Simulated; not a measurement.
**Molecular dynamics, with input and output: WH$_{6}$OF (part 1 of 5)**

WH$_{6}$OF, multiplicity 2, computed with UKS PBE-D4/def2-SVP.

It belongs to a series of runs on one base structure; here: dynamics from the highest image of the converged band.

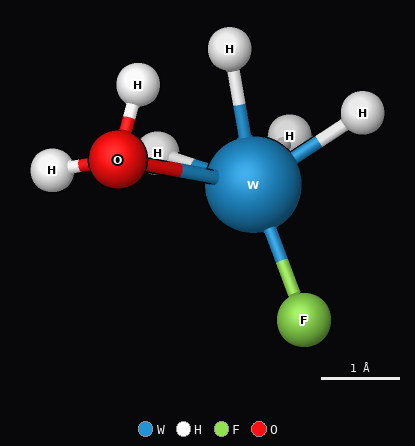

Figure 1. The input geometry (ball-and-stick view, seen at a tilt). Sticks mark near contacts. Bond lengths as drawn: F–W 1.91 Å, H–O 0.98 to 1.02 Å, H–W 1.68 to 1.79 Å and O–W 2.21 Å.

The input:
```yaml
crystal:
  periodic: [false, false, false]
  atoms:
    - { symbol: W, position_ang: [0.443241, 0.192907, 0.383662] }
    - { symbol: H, position_ang: [-1.064997, -0.133409, 2.026453] }
    - { symbol: F, position_ang: [2.233696, 0.854224, 0.490479] }
    - { symbol: H, position_ang: [-0.301495, 1.338488, -0.602305] }
    - { symbol: H, position_ang: [-1.3393, 0.239235, 0.571744] }
    - { symbol: H, position_ang: [-0.059569, -1.43313, 0.287616] }
    - { symbol: H, position_ang: [-0.05067, -0.381315, -1.124908] }
    - { symbol: O, position_ang: [-0.15071, -0.259594, 2.460258] }
    - { symbol: H, position_ang: [-0.094595, -1.218507, 2.654103] }
magnetization:
  spin_polarized: true
  initial_magnetization: 1
basis:
  gaussian: { orbitals: def2-SVP }
hamiltonian:
  xc: pbe
  dispersion: d4
md:
  timestep: 0.5
  n_steps: 154
  ensemble: nve
  temperature: 100.0
  initial_velocities: maxwell_boltzmann
  seed: 3569
```

Run on 2 threads of Arm Neoverse V1, 24 GiB of memory available, shared host.

Launched with:
```bash
dft run input.yaml --threads 2 --pin off --max-ram 3072MiB --backend cpu --events-out ev --progress --plain --runs-dir out
```

What the program printed:
```
Engine: dft, aarch64-unknown-linux-gnu
Functional definition: PBE
  parameter kappa = 0.804
  parameter beta = 0.06672455060314922
  exchange = pbe_x(kappa = kappa, mu = beta*pi^2/3)
  correlation = pbe_c(beta = beta)
946 factors; their error is unknown
mean field evaluation 1: about -6673.5877 eV, gradient 3.7e1 eV
mean field evaluation 2: about -6654.4554 eV, gradient 8.4e1 eV
mean field evaluation 4: about -6678.4756 eV, gradient 6.1e0 eV
mean field evaluation 8: about -6678.6512 eV, gradient 8.4e-2 eV
mean field evaluation 16: about -6678.6006 eV, gradient 3.9e-4 eV
mean field -6678.60062452 eV, -245.4340460332 hartree, gradient 5.3e-5 eV, S^2 0.753411; 0 other end points of the search recorded, 0 dependent functions left out
the calculation of the forces begins
reference -6678.60068787 eV, -245.4340483610 hartree; 19, 18 occupied and 71, 72 virtual orbitals, 946 factors
md step     0: t =     0.00 fs  T =   100.0 K  F+E_penalty+E_count = -6678.75270235 eV  E_kin = 0.090482 eV  conserved = -6678.66222035 eV  (34 SCF iters)
these checks for a lower state are left out or cut short: starts, cluster_reference, orbital_swaps, neighbouring_geometries, increment
946 factors; their error is unknown
mean field -6678.59962066 eV, -245.4340091420 hartree, gradient 9.9e-6 eV, S^2 0.753394; 0 other end points of the search recorded, 0 dependent functions left out
the calculation of the forces begins
reference -6678.59968404 eV, -245.4340114709 hartree; 19, 18 occupied and 71, 72 virtual orbitals, 946 factors
md step     1: t =     0.50 fs  T =    99.0 K  F+E_penalty+E_count = -6678.75176977 eV  E_kin = 0.089560 eV  conserved = -6678.66220976 eV  (34 SCF iters, 7 dispersion substeps)
[... from here on the SCF iterations and repeated set-up lines of each step are left out, up to the last step ...]
md step     2: t =     1.00 fs  T =    96.4 K  F+E_penalty+E_count = -6678.74937818 eV  E_kin = 0.087194 eV  conserved = -6678.66218408 eV  (34 SCF iters, 7 dispersion substeps)
md step     3: t =     1.50 fs  T =    92.6 K  F+E_penalty+E_count = -6678.74592721 eV  E_kin = 0.083776 eV  conserved = -6678.66215103 eV  (33 SCF iters, 7 dispersion substeps)
md step     4: t =     2.00 fs  T =    88.2 K  F+E_penalty+E_count = -6678.74192945 eV  E_kin = 0.079808 eV  conserved = -6678.66212148 eV  (34 SCF iters, 7 dispersion substeps)
md step     5: t =     2.50 fs  T =    83.7 K  F+E_penalty+E_count = -6678.73784528 eV  E_kin = 0.075741 eV  conserved = -6678.66210452 eV  (36 SCF iters, 7 dispersion substeps)
md step     6: t =     3.00 fs  T =    79.4 K  F+E_penalty+E_count = -6678.73394287 eV  E_kin = 0.071839 eV  conserved = -6678.66210395 eV  (37 SCF iters, 7 dispersion substeps)
md step     7: t =     3.50 fs  T =    75.3 K  F+E_penalty+E_count = -6678.73024107 eV  E_kin = 0.068125 eV  conserved = -6678.66211629 eV  (37 SCF iters, 7 dispersion substeps)
md step     8: t =     4.00 fs  T =    71.2 K  F+E_penalty+E_count = -6678.72656000 eV  E_kin = 0.064427 eV  conserved = -6678.66213317 eV  (35 SCF iters, 7 dispersion substeps)
md step     9: t =     4.50 fs  T =    66.9 K  F+E_penalty+E_count = -6678.72264987 eV  E_kin = 0.060505 eV  conserved = -6678.66214508 eV  (35 SCF iters, 7 dispersion substeps)
md step    10: t =     5.00 fs  T =    62.1 K  F+E_penalty+E_count = -6678.71833695 eV  E_kin = 0.056191 eV  conserved = -6678.66214559 eV  (36 SCF iters, 7 dispersion substeps)
md step    11: t =     5.50 fs  T =    56.9 K  F+E_penalty+E_count = -6678.71362288 eV  E_kin = 0.051489 eV  conserved = -6678.66213359 eV  (34 SCF iters, 7 dispersion substeps)
md step    12: t =     6.00 fs  T =    51.5 K  F+E_penalty+E_count = -6678.70870234 eV  E_kin = 0.046589 eV  conserved = -6678.66211300 eV  (34 SCF iters, 7 dispersion substeps)
md step    13: t =     6.50 fs  T =    46.2 K  F+E_penalty+E_count = -6678.70390317 eV  E_kin = 0.041813 eV  conserved = -6678.66209050 eV  (34 SCF iters, 7 dispersion substeps)
md step    14: t =     7.00 fs  T =    41.5 K  F+E_penalty+E_count = -6678.69958188 eV  E_kin = 0.037509 eV  conserved = -6678.66207295 eV  (35 SCF iters, 7 dispersion substeps)
md step    15: t =     7.50 fs  T =    37.5 K  F+E_penalty+E_count = -6678.69601718 eV  E_kin = 0.033952 eV  conserved = -6678.66206502 eV  (35 SCF iters, 7 dispersion substeps)
md step    16: t =     8.00 fs  T =    34.6 K  F+E_penalty+E_count = -6678.69333650 eV  E_kin = 0.031269 eV  conserved = -6678.66206788 eV  (35 SCF iters, 7 dispersion substeps)
md step    17: t =     8.50 fs  T =    32.5 K  F+E_penalty+E_count = -6678.69149501 eV  E_kin = 0.029415 eV  conserved = -6678.66207972 eV  (35 SCF iters, 7 dispersion substeps)
md step    18: t =     9.00 fs  T =    31.2 K  F+E_penalty+E_count = -6678.69030547 eV  E_kin = 0.028209 eV  conserved = -6678.66209630 eV  (36 SCF iters, 7 dispersion substeps)
md step    19: t =     9.50 fs  T =    30.3 K  F+E_penalty+E_count = -6678.68950561 eV  E_kin = 0.027393 eV  conserved = -6678.66211244 eV  (34 SCF iters, 7 dispersion substeps)
md step    20: t =    10.00 fs  T =    29.5 K  F+E_penalty+E_count = -6678.68884058 eV  E_kin = 0.026717 eV  conserved = -6678.66212348 eV  (35 SCF iters, 7 dispersion substeps)
md step    21: t =    10.50 fs  T =    28.7 K  F+E_penalty+E_count = -6678.68813773 eV  E_kin = 0.026011 eV  conserved = -6678.66212629 eV  (36 SCF iters, 7 dispersion substeps)
md step    22: t =    11.00 fs  T =    27.9 K  F+E_penalty+E_count = -6678.68735611 eV  E_kin = 0.025236 eV  conserved = -6678.66211986 eV  (36 SCF iters, 7 dispersion substeps)
md step    23: t =    11.50 fs  T =    27.1 K  F+E_penalty+E_count = -6678.68659953 eV  E_kin = 0.024494 eV  conserved = -6678.66210602 eV  (37 SCF iters, 7 dispersion substeps)
md step    24: t =    12.00 fs  T =    26.5 K  F+E_penalty+E_count = -6678.68608686 eV  E_kin = 0.023998 eV  conserved = -6678.66208914 eV  (37 SCF iters, 7 dispersion substeps)
md step    25: t =    12.50 fs  T =    26.5 K  F+E_penalty+E_count = -6678.68608253 eV  E_kin = 0.024007 eV  conserved = -6678.66207537 eV  (37 SCF iters, 7 dispersion substeps)
md step    26: t =    13.00 fs  T =    27.3 K  F+E_penalty+E_count = -6678.68680120 eV  E_kin = 0.024731 eV  conserved = -6678.66207038 eV  (37 SCF iters, 7 dispersion substeps)
md step    27: t =    13.50 fs  T =    29.0 K  F+E_penalty+E_count = -6678.68831813 eV  E_kin = 0.026241 eV  conserved = -6678.66207745 eV  (36 SCF iters, 7 dispersion substeps)
md step    28: t =    14.00 fs  T =    31.4 K  F+E_penalty+E_count = -6678.69052069 eV  E_kin = 0.028425 eV  conserved = -6678.66209520 eV  (36 SCF iters, 7 dispersion substeps)
md step    29: t =    14.50 fs  T =    34.3 K  F+E_penalty+E_count = -6678.69312827 eV  E_kin = 0.031010 eV  conserved = -6678.66211831 eV  (35 SCF iters, 7 dispersion substeps)
md step    30: t =    15.00 fs  T =    37.2 K  F+E_penalty+E_count = -6678.69577442 eV  E_kin = 0.033635 eV  conserved = -6678.66213989 eV  (35 SCF iters, 7 dispersion substeps)
md step    31: t =    15.50 fs  T =    39.7 K  F+E_penalty+E_count = -6678.69811617 eV  E_kin = 0.035962 eV  conserved = -6678.66215381 eV  (35 SCF iters, 7 dispersion substeps)
md step    32: t =    16.00 fs  T =    41.7 K  F+E_penalty+E_count = -6678.69992785 eV  E_kin = 0.037771 eV  conserved = -6678.66215727 eV  (35 SCF iters, 7 dispersion substeps)
md step    33: t =    16.50 fs  T =    43.1 K  F+E_penalty+E_count = -6678.70114654 eV  E_kin = 0.038996 eV  conserved = -6678.66215090 eV  (35 SCF iters, 7 dispersion substeps)
md step    34: t =    17.00 fs  T =    43.9 K  F+E_penalty+E_count = -6678.70186459 eV  E_kin = 0.039727 eV  conserved = -6678.66213775 eV  (34 SCF iters, 7 dispersion substeps)
md step    35: t =    17.50 fs  T =    44.4 K  F+E_penalty+E_count = -6678.70228352 eV  E_kin = 0.040162 eV  conserved = -6678.66212191 eV  (36 SCF iters, 7 dispersion substeps)
md step    36: t =    18.00 fs  T =    44.8 K  F+E_penalty+E_count = -6678.70265003 eV  E_kin = 0.040543 eV  conserved = -6678.66210747 eV  (36 SCF iters, 7 dispersion substeps)
md step    37: t =    18.50 fs  T =    45.4 K  F+E_penalty+E_count = -6678.70319018 eV  E_kin = 0.041092 eV  conserved = -6678.66209805 eV  (36 SCF iters, 7 dispersion substeps)
md step    38: t =    19.00 fs  T =    46.4 K  F+E_penalty+E_count = -6678.70405117 eV  E_kin = 0.041955 eV  conserved = -6678.66209618 eV  (34 SCF iters, 7 dispersion substeps)
md step    39: t =    19.50 fs  T =    47.7 K  F+E_penalty+E_count = -6678.70525949 eV  E_kin = 0.043156 eV  conserved = -6678.66210315 eV  (37 SCF iters, 7 dispersion substeps)
md step    40: t =    20.00 fs  T =    49.3 K  F+E_penalty+E_count = -6678.70670364 eV  E_kin = 0.044586 eV  conserved = -6678.66211763 eV  (37 SCF iters, 7 dispersion substeps)
md step    41: t =    20.50 fs  T =    50.9 K  F+E_penalty+E_count = -6678.70815592 eV  E_kin = 0.046020 eV  conserved = -6678.66213558 eV  (37 SCF iters, 7 dispersion substeps)
md step    42: t =    21.00 fs  T =    52.1 K  F+E_penalty+E_count = -6678.70933718 eV  E_kin = 0.047186 eV  conserved = -6678.66215084 eV  (37 SCF iters, 7 dispersion substeps)
md step    43: t =    21.50 fs  T =    52.9 K  F+E_penalty+E_count = -6678.71001332 eV  E_kin = 0.047856 eV  conserved = -6678.66215711 eV  (36 SCF iters, 7 dispersion substeps)
md step    44: t =    22.00 fs  T =    53.0 K  F+E_penalty+E_count = -6678.71009137 eV  E_kin = 0.047940 eV  conserved = -6678.66215098 eV  (37 SCF iters, 7 dispersion substeps)
md step    45: t =    22.50 fs  T =    52.5 K  F+E_penalty+E_count = -6678.70967125 eV  E_kin = 0.047537 eV  conserved = -6678.66213404 eV  (36 SCF iters, 7 dispersion substeps)
md step    46: t =    23.00 fs  T =    51.8 K  F+E_penalty+E_count = -6678.70902099 eV  E_kin = 0.046908 eV  conserved = -6678.66211250 eV  (37 SCF iters, 7 dispersion substeps)
md step    47: t =    23.50 fs  T =    51.3 K  F+E_penalty+E_count = -6678.70847751 eV  E_kin = 0.046382 eV  conserved = -6678.66209528 eV  (37 SCF iters, 7 dispersion substeps)
md step    48: t =    24.00 fs  T =    51.1 K  F+E_penalty+E_count = -6678.70831084 eV  E_kin = 0.046221 eV  conserved = -6678.66208944 eV  (36 SCF iters, 7 dispersion substeps)
md step    49: t =    24.50 fs  T =    51.4 K  F+E_penalty+E_count = -6678.70861492 eV  E_kin = 0.046518 eV  conserved = -6678.66209703 eV  (36 SCF iters, 7 dispersion substeps)
md step    50: t =    25.00 fs  T =    52.1 K  F+E_penalty+E_count = -6678.70927464 eV  E_kin = 0.047160 eV  conserved = -6678.66211433 eV  (36 SCF iters, 7 dispersion substeps)
md step    51: t =    25.50 fs  T =    52.9 K  F+E_penalty+E_count = -6678.71002168 eV  E_kin = 0.047888 eV  conserved = -6678.66213380 eV  (37 SCF iters, 7 dispersion substeps)
md step    52: t =    26.00 fs  T =    53.5 K  F+E_penalty+E_count = -6678.71054979 eV  E_kin = 0.048402 eV  conserved = -6678.66214753 eV  (36 SCF iters, 7 dispersion substeps)
md step    53: t =    26.50 fs  T =    53.6 K  F+E_penalty+E_count = -6678.71063778 eV  E_kin = 0.048487 eV  conserved = -6678.66215030 eV  (37 SCF iters, 7 dispersion substeps)
md step    54: t =    27.00 fs  T =    53.2 K  F+E_penalty+E_count = -6678.71023298 eV  E_kin = 0.048092 eV  conserved = -6678.66214108 eV  (36 SCF iters, 7 dispersion substeps)
md step    55: t =    27.50 fs  T =    52.3 K  F+E_penalty+E_count = -6678.70947034 eV  E_kin = 0.047348 eV  conserved = -6678.66212274 eV  (36 SCF iters, 7 dispersion substeps)
md step    56: t =    28.00 fs  T =    51.4 K  F+E_penalty+E_count = -6678.70862800 eV  E_kin = 0.046527 eV  conserved = -6678.66210118 eV  (37 SCF iters, 7 dispersion substeps)
md step    57: t =    28.50 fs  T =    50.8 K  F+E_penalty+E_count = -6678.70803735 eV  E_kin = 0.045954 eV  conserved = -6678.66208306 eV  (35 SCF iters, 7 dispersion substeps)
md step    58: t =    29.00 fs  T =    50.7 K  F+E_penalty+E_count = -6678.70797802 eV  E_kin = 0.045904 eV  conserved = -6678.66207407 eV  (36 SCF iters, 7 dispersion substeps)
md step    59: t =    29.50 fs  T =    51.4 K  F+E_penalty+E_count = -6678.70858815 eV  E_kin = 0.046511 eV  conserved = -6678.66207726 eV  (37 SCF iters, 7 dispersion substeps)
md step    60: t =    30.00 fs  T =    52.7 K  F+E_penalty+E_count = -6678.70981595 eV  E_kin = 0.047724 eV  conserved = -6678.66209207 eV  (37 SCF iters, 7 dispersion substeps)
md step    61: t =    30.50 fs  T =    54.5 K  F+E_penalty+E_count = -6678.71142658 eV  E_kin = 0.049312 eV  conserved = -6678.66211488 eV  (37 SCF iters, 7 dispersion substeps)
md step    62: t =    31.00 fs  T =    56.3 K  F+E_penalty+E_count = -6678.71306057 eV  E_kin = 0.050921 eV  conserved = -6678.66213985 eV  (37 SCF iters, 7 dispersion substeps)
md step    63: t =    31.50 fs  T =    57.7 K  F+E_penalty+E_count = -6678.71432659 eV  E_kin = 0.052166 eV  conserved = -6678.66216057 eV  (36 SCF iters, 7 dispersion substeps)
md step    64: t =    32.00 fs  T =    58.3 K  F+E_penalty+E_count = -6678.71490148 eV  E_kin = 0.052730 eV  conserved = -6678.66217197 eV  (35 SCF iters, 7 dispersion substeps)
md step    65: t =    32.50 fs  T =    58.0 K  F+E_penalty+E_count = -6678.71460959 eV  E_kin = 0.052438 eV  conserved = -6678.66217160 eV  (36 SCF iters, 7 dispersion substeps)
md step    66: t =    33.00 fs  T =    56.7 K  F+E_penalty+E_count = -6678.71346060 eV  E_kin = 0.051300 eV  conserved = -6678.66216025 eV  (36 SCF iters, 7 dispersion substeps)
md step    67: t =    33.50 fs  T =    54.7 K  F+E_penalty+E_count = -6678.71163636 eV  E_kin = 0.049495 eV  conserved = -6678.66214166 eV  (36 SCF iters, 7 dispersion substeps)
md step    68: t =    34.00 fs  T =    52.3 K  F+E_penalty+E_count = -6678.70943083 eV  E_kin = 0.047309 eV  conserved = -6678.66212151 eV  (36 SCF iters, 7 dispersion substeps)
md step    69: t =    34.50 fs  T =    49.8 K  F+E_penalty+E_count = -6678.70716090 eV  E_kin = 0.045055 eV  conserved = -6678.66210556 eV  (37 SCF iters, 7 dispersion substeps)
md step    70: t =    35.00 fs  T =    47.5 K  F+E_penalty+E_count = -6678.70507659 eV  E_kin = 0.042979 eV  conserved = -6678.66209768 eV  (36 SCF iters, 7 dispersion substeps)
md step    71: t =    35.50 fs  T =    45.5 K  F+E_penalty+E_count = -6678.70330119 eV  E_kin = 0.041203 eV  conserved = -6678.66209851 eV  (37 SCF iters, 7 dispersion substeps)
md step    72: t =    36.00 fs  T =    43.9 K  F+E_penalty+E_count = -6678.70182151 eV  E_kin = 0.039716 eV  conserved = -6678.66210530 eV  (37 SCF iters, 7 dispersion substeps)
md step    73: t =    36.50 fs  T =    42.5 K  F+E_penalty+E_count = -6678.70052885 eV  E_kin = 0.038415 eV  conserved = -6678.66211380 eV  (36 SCF iters, 7 dispersion substeps)
md step    74: t =    37.00 fs  T =    41.1 K  F+E_penalty+E_count = -6678.69928754 eV  E_kin = 0.037168 eV  conserved = -6678.66211967 eV  (37 SCF iters, 7 dispersion substeps)
md step    75: t =    37.50 fs  T =    39.7 K  F+E_penalty+E_count = -6678.69800103 eV  E_kin = 0.035880 eV  conserved = -6678.66212066 eV  (36 SCF iters, 7 dispersion substeps)
md step    76: t =    38.00 fs  T =    38.2 K  F+E_penalty+E_count = -6678.69664768 eV  E_kin = 0.034531 eV  conserved = -6678.66211693 eV  (36 SCF iters, 7 dispersion substeps)
md step    77: t =    38.50 fs  T =    36.7 K  F+E_penalty+E_count = -6678.69527992 eV  E_kin = 0.033170 eV  conserved = -6678.66211024 eV  (49 SCF iters, 7 dispersion substeps)
md step    78: t =    39.00 fs  T =    35.3 K  F+E_penalty+E_count = -6678.69399873 eV  E_kin = 0.031896 eV  conserved = -6678.66210255 eV  (37 SCF iters, 7 dispersion substeps)
md step    79: t =    39.50 fs  T =    34.1 K  F+E_penalty+E_count = -6678.69292384 eV  E_kin = 0.030829 eV  conserved = -6678.66209505 eV  (36 SCF iters, 7 dispersion substeps)
md step    80: t =    40.00 fs  T =    33.3 K  F+E_penalty+E_count = -6678.69217471 eV  E_kin = 0.030087 eV  conserved = -6678.66208809 eV  (36 SCF iters, 7 dispersion substeps)
md step    81: t =    40.50 fs  T =    32.9 K  F+E_penalty+E_count = -6678.69186366 eV  E_kin = 0.029782 eV  conserved = -6678.66208180 eV  (37 SCF iters, 7 dispersion substeps)
md step    82: t =    41.00 fs  T =    33.2 K  F+E_penalty+E_count = -6678.69209219 eV  E_kin = 0.030015 eV  conserved = -6678.66207688 eV  (37 SCF iters, 7 dispersion substeps)
md step    83: t =    41.50 fs  T =    34.1 K  F+E_penalty+E_count = -6678.69293963 eV  E_kin = 0.030865 eV  conserved = -6678.66207457 eV  (36 SCF iters, 7 dispersion substeps)
md step    84: t =    42.00 fs  T =    35.8 K  F+E_penalty+E_count = -6678.69444177 eV  E_kin = 0.032365 eV  conserved = -6678.66207661 eV  (36 SCF iters, 7 dispersion substeps)
md step    85: t =    42.50 fs  T =    38.1 K  F+E_penalty+E_count = -6678.69656524 eV  E_kin = 0.034481 eV  conserved = -6678.66208413 eV  (35 SCF iters, 7 dispersion substeps)
md step    86: t =    43.00 fs  T =    41.0 K  F+E_penalty+E_count = -6678.69919189 eV  E_kin = 0.037095 eV  conserved = -6678.66209648 eV  (37 SCF iters, 7 dispersion substeps)
md step    87: t =    43.50 fs  T =    44.2 K  F+E_penalty+E_count = -6678.70212782 eV  E_kin = 0.040016 eV  conserved = -6678.66211134 eV  (36 SCF iters, 7 dispersion substeps)
md step    88: t =    44.00 fs  T =    47.5 K  F+E_penalty+E_count = -6678.70514159 eV  E_kin = 0.043017 eV  conserved = -6678.66212471 eV  (37 SCF iters, 7 dispersion substeps)
md step    89: t =    44.50 fs  T =    50.7 K  F+E_penalty+E_count = -6678.70802682 eV  E_kin = 0.045895 eV  conserved = -6678.66213225 eV  (37 SCF iters, 7 dispersion substeps)
md step    90: t =    45.00 fs  T =    53.6 K  F+E_penalty+E_count = -6678.71066908 eV  E_kin = 0.048538 eV  conserved = -6678.66213102 eV  (36 SCF iters, 7 dispersion substeps)
md step    91: t =    45.50 fs  T =    56.3 K  F+E_penalty+E_count = -6678.71308960 eV  E_kin = 0.050968 eV  conserved = -6678.66212128 eV  (36 SCF iters, 7 dispersion substeps)
md step    92: t =    46.00 fs  T =    58.9 K  F+E_penalty+E_count = -6678.71543979 eV  E_kin = 0.053333 eV  conserved = -6678.66210709 eV  (36 SCF iters, 7 dispersion substeps)
md step    93: t =    46.50 fs  T =    61.7 K  F+E_penalty+E_count = -6678.71793741 eV  E_kin = 0.055842 eV  conserved = -6678.66209533 eV  (37 SCF iters, 7 dispersion substeps)
md step    94: t =    47.00 fs  T =    64.8 K  F+E_penalty+E_count = -6678.72076077 eV  E_kin = 0.058668 eV  conserved = -6678.66209288 eV  (37 SCF iters, 7 dispersion substeps)
```

Timing: the PBE-D4/def2-SVP dynamics run behind this (9 atoms in its input) took 7.7 min of wall time on 2 threads of Arm Neoverse V1. The machine was shared, so the time is rough. The program was a development build.
